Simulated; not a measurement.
# Band gap in an electric field: 1T-BiSI monolayer

Runs of 1T-BiSI monolayer, by PBE; each point is a run of its own. Spin–orbit coupling is left out, which changes the bands of Bi strongly.

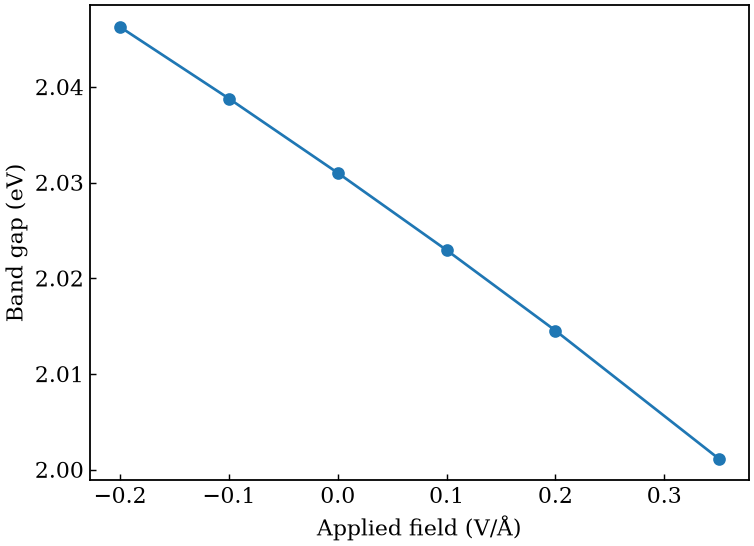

Without a field the gap is 2.03 eV; at 0.35 V/Å it is 2.00 eV.

Values given without a source come from calculations.

Measured cost of this study's runs, whether or not they are used above (PBE-D3(BJ), BiSI, 3 atoms, k-mesh 12×12×1, cutoff 420 eV), all on 4 threads of AMD EPYC 9R45 (Zen 5), shared host:

| run | runs | wall time |
| --- | --- | --- |
| SCF, bands and DOS | 2 | 5.5 to 5.8 s each |
| SCF and bands | 4 | 2.8 to 3 s each |
